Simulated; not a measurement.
**AlHF3: molecular dynamics (part 1 of 3)**

AlHF3, multiplicity 2, computed with UKS revPBE-D4/def2-SVP.

It belongs to a series of runs on one base structure; here: dynamics from the highest image of the converged band. Figures and captions count atoms from 1; the log counts them from 0 in places.

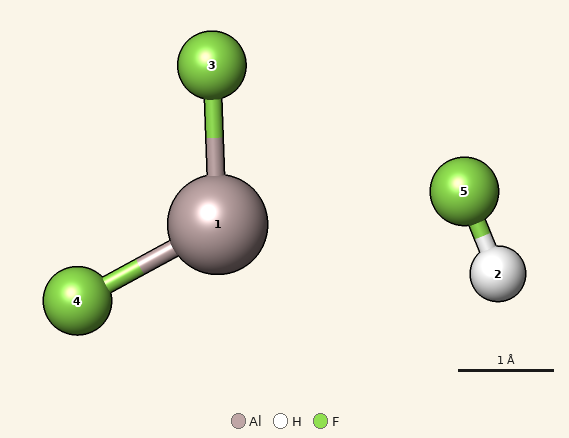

**Figure 1.** The structure as given in the input (ball-and-stick view, seen on its broad side; atoms are numbered from 1 in the order of the input). Sticks mark near contacts. Bond lengths as drawn: Al–F 1.69 Å and F–H 0.94 Å.

**Input**
```yaml
crystal:
  periodic: [false, false, false]
  atoms:
    - { symbol: Al, position_ang: [-0.297668, 0.05527, -0.129313] }
    - { symbol: H, position_ang: [-0.217402, -0.038868, 2.867262] }
    - { symbol: F, position_ang: [1.333499, -0.117791, -0.520049] }
    - { symbol: F, position_ang: [-1.381203, 0.213989, -1.417699] }
    - { symbol: F, position_ang: [0.562774, -0.112598, 2.3498] }
magnetization:
  spin_polarized: true
  initial_magnetization: 1
basis:
  gaussian: { orbitals: def2-SVP }
hamiltonian:
  xc: revpbe
  dispersion: d4
md:
  timestep: 0.5
  n_steps: 200
  ensemble: nve
  temperature: 300.0
  initial_velocities: maxwell_boltzmann
  seed: 2480
```

Run on 2 threads of Arm Neoverse V1, 24 GiB of memory available, shared host.

Run as:
```bash
dft run input.yaml --threads 2 --pin off --max-ram 3072MiB --backend cpu --events-out ev --progress --plain --runs-dir out
```

**Output**
```
Engine: dft, aarch64-unknown-linux-gnu
Functional definition: revPBE
  parameter kappa = 1.245
  parameter beta = 0.06672455060314922
  exchange = pbe_x(kappa = kappa, mu = beta*pi^2/3)
  correlation = pbe_c(beta = beta)
695 factors; their error is unknown
mean field evaluation 1: about -14747.7346 eV, gradient 4.2e1 eV
mean field evaluation 2: about -14710.2109 eV, gradient 1.1e2 eV
mean field evaluation 4: about -14753.3546 eV, gradient 6.2e0 eV
mean field evaluation 8: about -14753.4225 eV, gradient 8.2e-2 eV
mean field -14753.42252304 eV, -542.1782774929 hartree, gradient 2.0e-5 eV, S^2 0.751703; 0 other end points of the search recorded, 0 dependent functions left out
the calculation of the forces begins
reference -14753.42257794 eV, -542.1782795103 hartree; 21, 20 occupied and 44, 45 virtual orbitals, 695 factors
md step     0: t =     0.00 fs  T =   300.0 K  F+E_penalty+E_count = -14753.59914281 eV  E_kin = 0.116334 eV  conserved = -14753.48280881 eV  (26 SCF iters)
these checks for a lower state are left out or cut short: starts, cluster_reference, orbital_swaps, neighbouring_geometries, increment
695 factors; their error is unknown
mean field evaluation 16: about -14753.4683 eV, gradient 2.9e-1 eV
mean field -14753.42249402 eV, -542.1782764263 hartree, gradient 4.3e-5 eV, S^2 0.751704; 0 other end points of the search recorded, 0 dependent functions left out
the calculation of the forces begins
reference -14753.42254891 eV, -542.1782784435 hartree; 21, 20 occupied and 44, 45 virtual orbitals, 695 factors
md step     1: t =     0.50 fs  T =   299.8 K  F+E_penalty+E_count = -14753.59905183 eV  E_kin = 0.116243 eV  conserved = -14753.48280857 eV  (27 SCF iters)
[... from here on the SCF iterations and repeated set-up lines of each step are left out, up to the last step ...]
md step     2: t =     1.00 fs  T =   299.1 K  F+E_penalty+E_count = -14753.59879818 eV  E_kin = 0.115994 eV  conserved = -14753.48280425 eV  (27 SCF iters)
md step     3: t =     1.50 fs  T =   298.3 K  F+E_penalty+E_count = -14753.59845709 eV  E_kin = 0.115659 eV  conserved = -14753.48279796 eV  (27 SCF iters)
md step     4: t =     2.00 fs  T =   297.4 K  F+E_penalty+E_count = -14753.59813224 eV  E_kin = 0.115339 eV  conserved = -14753.48279281 eV  (28 SCF iters)
md step     5: t =     2.50 fs  T =   296.9 K  F+E_penalty+E_count = -14753.59790752 eV  E_kin = 0.115116 eV  conserved = -14753.48279118 eV  (27 SCF iters)
md step     6: t =     3.00 fs  T =   296.6 K  F+E_penalty+E_count = -14753.59780917 eV  E_kin = 0.115015 eV  conserved = -14753.48279377 eV  (27 SCF iters)
md step     7: t =     3.50 fs  T =   296.5 K  F+E_penalty+E_count = -14753.59779482 eV  E_kin = 0.114996 eV  conserved = -14753.48279923 eV  (27 SCF iters)
md step     8: t =     4.00 fs  T =   296.5 K  F+E_penalty+E_count = -14753.59777464 eV  E_kin = 0.114970 eV  conserved = -14753.48280484 eV  (26 SCF iters)
md step     9: t =     4.50 fs  T =   296.2 K  F+E_penalty+E_count = -14753.59765488 eV  E_kin = 0.114847 eV  conserved = -14753.48280764 eV  (26 SCF iters)
md step    10: t =     5.00 fs  T =   295.5 K  F+E_penalty+E_count = -14753.59738424 eV  E_kin = 0.114578 eV  conserved = -14753.48280599 eV  (26 SCF iters)
md step    11: t =     5.50 fs  T =   294.4 K  F+E_penalty+E_count = -14753.59698007 eV  E_kin = 0.114180 eV  conserved = -14753.48280048 eV  (26 SCF iters)
md step    12: t =     6.00 fs  T =   293.3 K  F+E_penalty+E_count = -14753.59651995 eV  E_kin = 0.113726 eV  conserved = -14753.48279380 eV  (26 SCF iters)
md step    13: t =     6.50 fs  T =   292.2 K  F+E_penalty+E_count = -14753.59610122 eV  E_kin = 0.113312 eV  conserved = -14753.48278937 eV  (27 SCF iters)
md step    14: t =     7.00 fs  T =   291.4 K  F+E_penalty+E_count = -14753.59578920 eV  E_kin = 0.113000 eV  conserved = -14753.48278947 eV  (27 SCF iters)
md step    15: t =     7.50 fs  T =   290.9 K  F+E_penalty+E_count = -14753.59558265 eV  E_kin = 0.112789 eV  conserved = -14753.48279389 eV  (27 SCF iters)
md step    16: t =     8.00 fs  T =   290.4 K  F+E_penalty+E_count = -14753.59541639 eV  E_kin = 0.112616 eV  conserved = -14753.48280019 eV  (27 SCF iters)
md step    17: t =     8.50 fs  T =   289.8 K  F+E_penalty+E_count = -14753.59519916 eV  E_kin = 0.112394 eV  conserved = -14753.48280490 eV  (27 SCF iters)
md step    18: t =     9.00 fs  T =   289.0 K  F+E_penalty+E_count = -14753.59486546 eV  E_kin = 0.112060 eV  conserved = -14753.48280559 eV  (27 SCF iters)
md step    19: t =     9.50 fs  T =   287.8 K  F+E_penalty+E_count = -14753.59441239 eV  E_kin = 0.111610 eV  conserved = -14753.48280198 eV  (27 SCF iters)
md step    20: t =    10.00 fs  T =   286.5 K  F+E_penalty+E_count = -14753.59390304 eV  E_kin = 0.111107 eV  conserved = -14753.48279598 eV  (27 SCF iters)
md step    21: t =    10.50 fs  T =   285.3 K  F+E_penalty+E_count = -14753.59343630 eV  E_kin = 0.110646 eV  conserved = -14753.48279061 eV  (28 SCF iters)
md step    22: t =    11.00 fs  T =   284.5 K  F+E_penalty+E_count = -14753.59309942 eV  E_kin = 0.110311 eV  conserved = -14753.48278850 eV  (28 SCF iters)
md step    23: t =    11.50 fs  T =   284.0 K  F+E_penalty+E_count = -14753.59292641 eV  E_kin = 0.110136 eV  conserved = -14753.48279073 eV  (27 SCF iters)
md step    24: t =    12.00 fs  T =   283.9 K  F+E_penalty+E_count = -14753.59288130 eV  E_kin = 0.110085 eV  conserved = -14753.48279630 eV  (28 SCF iters)
md step    25: t =    12.50 fs  T =   283.8 K  F+E_penalty+E_count = -14753.59287384 eV  E_kin = 0.110071 eV  conserved = -14753.48280260 eV  (27 SCF iters)
md step    26: t =    13.00 fs  T =   283.7 K  F+E_penalty+E_count = -14753.59280076 eV  E_kin = 0.109994 eV  conserved = -14753.48280659 eV  (27 SCF iters)
md step    27: t =    13.50 fs  T =   283.1 K  F+E_penalty+E_count = -14753.59259386 eV  E_kin = 0.109788 eV  conserved = -14753.48280622 eV  (27 SCF iters)
md step    28: t =    14.00 fs  T =   282.2 K  F+E_penalty+E_count = -14753.59225193 eV  E_kin = 0.109450 eV  conserved = -14753.48280166 eV  (28 SCF iters)
md step    29: t =    14.50 fs  T =   281.2 K  F+E_penalty+E_count = -14753.59183897 eV  E_kin = 0.109044 eV  conserved = -14753.48279528 eV  (28 SCF iters)
md step    30: t =    15.00 fs  T =   280.2 K  F+E_penalty+E_count = -14753.59144813 eV  E_kin = 0.108658 eV  conserved = -14753.48279048 eV  (27 SCF iters)
md step    31: t =    15.50 fs  T =   279.4 K  F+E_penalty+E_count = -14753.59114953 eV  E_kin = 0.108360 eV  conserved = -14753.48279002 eV  (28 SCF iters)
md step    32: t =    16.00 fs  T =   278.9 K  F+E_penalty+E_count = -14753.59095000 eV  E_kin = 0.108156 eV  conserved = -14753.48279412 eV  (28 SCF iters)
md step    33: t =    16.50 fs  T =   278.5 K  F+E_penalty+E_count = -14753.59078855 eV  E_kin = 0.107988 eV  conserved = -14753.48280060 eV  (27 SCF iters)
md step    34: t =    17.00 fs  T =   277.9 K  F+E_penalty+E_count = -14753.59056961 eV  E_kin = 0.107764 eV  conserved = -14753.48280603 eV  (27 SCF iters)
md step    35: t =    17.50 fs  T =   277.0 K  F+E_penalty+E_count = -14753.59021514 eV  E_kin = 0.107408 eV  conserved = -14753.48280762 eV  (27 SCF iters)
md step    36: t =    18.00 fs  T =   275.7 K  F+E_penalty+E_count = -14753.58970653 eV  E_kin = 0.106902 eV  conserved = -14753.48280470 eV  (27 SCF iters)
md step    37: t =    18.50 fs  T =   274.1 K  F+E_penalty+E_count = -14753.58909475 eV  E_kin = 0.106296 eV  conserved = -14753.48279886 eV  (28 SCF iters)
md step    38: t =    19.00 fs  T =   272.5 K  F+E_penalty+E_count = -14753.58847521 eV  E_kin = 0.105682 eV  conserved = -14753.48279304 eV  (28 SCF iters)
md step    39: t =    19.50 fs  T =   271.2 K  F+E_penalty+E_count = -14753.58794148 eV  E_kin = 0.105151 eV  conserved = -14753.48279009 eV  (27 SCF iters)
md step    40: t =    20.00 fs  T =   270.1 K  F+E_penalty+E_count = -14753.58754088 eV  E_kin = 0.104749 eV  conserved = -14753.48279140 eV  (28 SCF iters)
md step    41: t =    20.50 fs  T =   269.4 K  F+E_penalty+E_count = -14753.58725249 eV  E_kin = 0.104456 eV  conserved = -14753.48279629 eV  (27 SCF iters)
md step    42: t =    21.00 fs  T =   268.7 K  F+E_penalty+E_count = -14753.58699771 eV  E_kin = 0.104195 eV  conserved = -14753.48280236 eV  (27 SCF iters)
md step    43: t =    21.50 fs  T =   267.9 K  F+E_penalty+E_count = -14753.58667843 eV  E_kin = 0.103872 eV  conserved = -14753.48280651 eV  (27 SCF iters)
md step    44: t =    22.00 fs  T =   266.7 K  F+E_penalty+E_count = -14753.58622581 eV  E_kin = 0.103419 eV  conserved = -14753.48280644 eV  (28 SCF iters)
md step    45: t =    22.50 fs  T =   265.2 K  F+E_penalty+E_count = -14753.58563610 eV  E_kin = 0.102834 eV  conserved = -14753.48280190 eV  (27 SCF iters)
md step    46: t =    23.00 fs  T =   263.5 K  F+E_penalty+E_count = -14753.58497452 eV  E_kin = 0.102179 eV  conserved = -14753.48279507 eV  (28 SCF iters)
md step    47: t =    23.50 fs  T =   261.9 K  F+E_penalty+E_count = -14753.58434278 eV  E_kin = 0.101553 eV  conserved = -14753.48278937 eV  (27 SCF iters)
md step    48: t =    24.00 fs  T =   260.6 K  F+E_penalty+E_count = -14753.58382662 eV  E_kin = 0.101039 eV  conserved = -14753.48278772 eV  (27 SCF iters)
md step    49: t =    24.50 fs  T =   259.6 K  F+E_penalty+E_count = -14753.58345118 eV  E_kin = 0.100660 eV  conserved = -14753.48279085 eV  (27 SCF iters)
md step    50: t =    25.00 fs  T =   258.8 K  F+E_penalty+E_count = -14753.58316979 eV  E_kin = 0.100373 eV  conserved = -14753.48279687 eV  (27 SCF iters)
md step    51: t =    25.50 fs  T =   258.1 K  F+E_penalty+E_count = -14753.58289251 eV  E_kin = 0.100090 eV  conserved = -14753.48280240 eV  (27 SCF iters)
md step    52: t =    26.00 fs  T =   257.2 K  F+E_penalty+E_count = -14753.58253785 eV  E_kin = 0.099733 eV  conserved = -14753.48280443 eV  (28 SCF iters)
md step    53: t =    26.50 fs  T =   256.0 K  F+E_penalty+E_count = -14753.58207852 eV  E_kin = 0.099277 eV  conserved = -14753.48280190 eV  (27 SCF iters)
md step    54: t =    27.00 fs  T =   254.7 K  F+E_penalty+E_count = -14753.58155736 eV  E_kin = 0.098761 eV  conserved = -14753.48279615 eV  (24 SCF iters)
md step    55: t =    27.50 fs  T =   253.4 K  F+E_penalty+E_count = -14753.58106668 eV  E_kin = 0.098277 eV  conserved = -14753.48279004 eV  (24 SCF iters)
md step    56: t =    28.00 fs  T =   252.5 K  F+E_penalty+E_count = -14753.58070337 eV  E_kin = 0.097917 eV  conserved = -14753.48278657 eV  (24 SCF iters)
md step    57: t =    28.50 fs  T =   252.0 K  F+E_penalty+E_count = -14753.58052229 eV  E_kin = 0.097735 eV  conserved = -14753.48278739 eV  (24 SCF iters)
md step    58: t =    29.00 fs  T =   252.0 K  F+E_penalty+E_count = -14753.58051025 eV  E_kin = 0.097718 eV  conserved = -14753.48279213 eV  (24 SCF iters)
md step    59: t =    29.50 fs  T =   252.2 K  F+E_penalty+E_count = -14753.58059193 eV  E_kin = 0.097793 eV  conserved = -14753.48279852 eV  (24 SCF iters)
md step    60: t =    30.00 fs  T =   252.4 K  F+E_penalty+E_count = -14753.58066567 eV  E_kin = 0.097862 eV  conserved = -14753.48280340 eV  (27 SCF iters)
md step    61: t =    30.50 fs  T =   252.3 K  F+E_penalty+E_count = -14753.58065268 eV  E_kin = 0.097848 eV  conserved = -14753.48280428 eV  (24 SCF iters)
md step    62: t =    31.00 fs  T =   252.0 K  F+E_penalty+E_count = -14753.58053609 eV  E_kin = 0.097735 eV  conserved = -14753.48280062 eV  (24 SCF iters)
md step    63: t =    31.50 fs  T =   251.6 K  F+E_penalty+E_count = -14753.58036933 eV  E_kin = 0.097575 eV  conserved = -14753.48279429 eV  (24 SCF iters)
md step    64: t =    32.00 fs  T =   251.3 K  F+E_penalty+E_count = -14753.58024741 eV  E_kin = 0.097459 eV  conserved = -14753.48278869 eV  (24 SCF iters)
md step    65: t =    32.50 fs  T =   251.3 K  F+E_penalty+E_count = -14753.58025459 eV  E_kin = 0.097468 eV  conserved = -14753.48278696 eV  (24 SCF iters)
md step    66: t =    33.00 fs  T =   251.8 K  F+E_penalty+E_count = -14753.58041678 eV  E_kin = 0.097627 eV  conserved = -14753.48279013 eV  (24 SCF iters)
md step    67: t =    33.50 fs  T =   252.4 K  F+E_penalty+E_count = -14753.58068557 eV  E_kin = 0.097889 eV  conserved = -14753.48279654 eV  (24 SCF iters)
md step    68: t =    34.00 fs  T =   253.1 K  F+E_penalty+E_count = -14753.58096336 eV  E_kin = 0.098161 eV  conserved = -14753.48280283 eV  (24 SCF iters)
md step    69: t =    34.50 fs  T =   253.6 K  F+E_penalty+E_count = -14753.58115498 eV  E_kin = 0.098349 eV  conserved = -14753.48280578 eV  (24 SCF iters)
md step    70: t =    35.00 fs  T =   253.8 K  F+E_penalty+E_count = -14753.58121674 eV  E_kin = 0.098413 eV  conserved = -14753.48280407 eV  (25 SCF iters)
md step    71: t =    35.50 fs  T =   253.7 K  F+E_penalty+E_count = -14753.58117701 eV  E_kin = 0.098378 eV  conserved = -14753.48279878 eV  (25 SCF iters)
md step    72: t =    36.00 fs  T =   253.6 K  F+E_penalty+E_count = -14753.58111925 eV  E_kin = 0.098327 eV  conserved = -14753.48279274 eV  (24 SCF iters)
md step    73: t =    36.50 fs  T =   253.6 K  F+E_penalty+E_count = -14753.58113835 eV  E_kin = 0.098349 eV  conserved = -14753.48278904 eV  (24 SCF iters)
md step    74: t =    37.00 fs  T =   254.0 K  F+E_penalty+E_count = -14753.58129248 eV  E_kin = 0.098503 eV  conserved = -14753.48278951 eV  (24 SCF iters)
md step    75: t =    37.50 fs  T =   254.7 K  F+E_penalty+E_count = -14753.58157399 eV  E_kin = 0.098780 eV  conserved = -14753.48279400 eV  (24 SCF iters)
md step    76: t =    38.00 fs  T =   255.6 K  F+E_penalty+E_count = -14753.58191204 eV  E_kin = 0.099112 eV  conserved = -14753.48280036 eV  (24 SCF iters)
md step    77: t =    38.50 fs  T =   256.3 K  F+E_penalty+E_count = -14753.58220646 eV  E_kin = 0.099401 eV  conserved = -14753.48280541 eV  (24 SCF iters)
md step    78: t =    39.00 fs  T =   256.8 K  F+E_penalty+E_count = -14753.58237716 eV  E_kin = 0.099571 eV  conserved = -14753.48280650 eV  (24 SCF iters)
md step    79: t =    39.50 fs  T =   256.9 K  F+E_penalty+E_count = -14753.58240537 eV  E_kin = 0.099602 eV  conserved = -14753.48280290 eV  (24 SCF iters)
md step    80: t =    40.00 fs  T =   256.7 K  F+E_penalty+E_count = -14753.58234498 eV  E_kin = 0.099549 eV  conserved = -14753.48279631 eV  (24 SCF iters)
md step    81: t =    40.50 fs  T =   256.6 K  F+E_penalty+E_count = -14753.58229595 eV  E_kin = 0.099506 eV  conserved = -14753.48279015 eV  (24 SCF iters)
md step    82: t =    41.00 fs  T =   256.8 K  F+E_penalty+E_count = -14753.58235206 eV  E_kin = 0.099564 eV  conserved = -14753.48278768 eV  (24 SCF iters)
md step    83: t =    41.50 fs  T =   257.3 K  F+E_penalty+E_count = -14753.58255091 eV  E_kin = 0.099761 eV  conserved = -14753.48279015 eV  (27 SCF iters)
md step    84: t =    42.00 fs  T =   258.0 K  F+E_penalty+E_count = -14753.58285472 eV  E_kin = 0.100059 eV  conserved = -14753.48279610 eV  (24 SCF iters)
md step    85: t =    42.50 fs  T =   258.8 K  F+E_penalty+E_count = -14753.58317293 eV  E_kin = 0.100371 eV  conserved = -14753.48280215 eV  (24 SCF iters)
md step    86: t =    43.00 fs  T =   259.4 K  F+E_penalty+E_count = -14753.58341368 eV  E_kin = 0.100609 eV  conserved = -14753.48280499 eV  (24 SCF iters)
md step    87: t =    43.50 fs  T =   259.8 K  F+E_penalty+E_count = -14753.58353455 eV  E_kin = 0.100731 eV  conserved = -14753.48280310 eV  (24 SCF iters)
md step    88: t =    44.00 fs  T =   259.9 K  F+E_penalty+E_count = -14753.58356594 eV  E_kin = 0.100768 eV  conserved = -14753.48279751 eV  (24 SCF iters)
md step    89: t =    44.50 fs  T =   260.0 K  F+E_penalty+E_count = -14753.58359584 eV  E_kin = 0.100805 eV  conserved = -14753.48279099 eV  (24 SCF iters)
md step    90: t =    45.00 fs  T =   260.3 K  F+E_penalty+E_count = -14753.58372650 eV  E_kin = 0.100940 eV  conserved = -14753.48278673 eV  (24 SCF iters)
md step    91: t =    45.50 fs  T =   261.1 K  F+E_penalty+E_count = -14753.58402495 eV  E_kin = 0.101238 eV  conserved = -14753.48278670 eV  (24 SCF iters)
md step    92: t =    46.00 fs  T =   262.3 K  F+E_penalty+E_count = -14753.58449162 eV  E_kin = 0.101701 eV  conserved = -14753.48279087 eV  (24 SCF iters)
md step    93: t =    46.50 fs  T =   263.7 K  F+E_penalty+E_count = -14753.58506099 eV  E_kin = 0.102264 eV  conserved = -14753.48279716 eV  (24 SCF iters)
md step    94: t =    47.00 fs  T =   265.2 K  F+E_penalty+E_count = -14753.58563428 eV  E_kin = 0.102832 eV  conserved = -14753.48280238 eV  (24 SCF iters)
md step    95: t =    47.50 fs  T =   266.5 K  F+E_penalty+E_count = -14753.58612911 eV  E_kin = 0.103325 eV  conserved = -14753.48280379 eV  (24 SCF iters)
md step    96: t =    48.00 fs  T =   267.5 K  F+E_penalty+E_count = -14753.58652202 eV  E_kin = 0.103721 eV  conserved = -14753.48280054 eV  (24 SCF iters)
md step    97: t =    48.50 fs  T =   268.4 K  F+E_penalty+E_count = -14753.58686167 eV  E_kin = 0.104067 eV  conserved = -14753.48279425 eV  (24 SCF iters)
md step    98: t =    49.00 fs  T =   269.4 K  F+E_penalty+E_count = -14753.58724350 eV  E_kin = 0.104455 eV  conserved = -14753.48278832 eV  (24 SCF iters)
md step    99: t =    49.50 fs  T =   270.7 K  F+E_penalty+E_count = -14753.58775763 eV  E_kin = 0.104972 eV  conserved = -14753.48278609 eV  (24 SCF iters)
md step   100: t =    50.00 fs  T =   272.4 K  F+E_penalty+E_count = -14753.58843796 eV  E_kin = 0.105649 eV  conserved = -14753.48278890 eV  (24 SCF iters)
md step   101: t =    50.50 fs  T =   274.5 K  F+E_penalty+E_count = -14753.58924152 eV  E_kin = 0.106446 eV  conserved = -14753.48279534 eV  (24 SCF iters)
md step   102: t =    51.00 fs  T =   276.6 K  F+E_penalty+E_count = -14753.59007037 eV  E_kin = 0.107268 eV  conserved = -14753.48280202 eV  (24 SCF iters)
md step   103: t =    51.50 fs  T =   278.6 K  F+E_penalty+E_count = -14753.59082321 eV  E_kin = 0.108018 eV  conserved = -14753.48280554 eV  (24 SCF iters)
md step   104: t =    52.00 fs  T =   280.2 K  F+E_penalty+E_count = -14753.59144758 eV  E_kin = 0.108643 eV  conserved = -14753.48280434 eV  (24 SCF iters)
md step   105: t =    52.50 fs  T =   281.5 K  F+E_penalty+E_count = -14753.59196435 eV  E_kin = 0.109165 eV  conserved = -14753.48279928 eV  (24 SCF iters)
md step   106: t =    53.00 fs  T =   282.8 K  F+E_penalty+E_count = -14753.59245387 eV  E_kin = 0.109661 eV  conserved = -14753.48279317 eV  (27 SCF iters)
```

The revPBE-D4/def2-SVP dynamics run behind this (5 atoms in its input) needed 3.8 min of wall time on 2 threads of Arm Neoverse V1. The machine was shared, so the time is rough. The program was a development build.
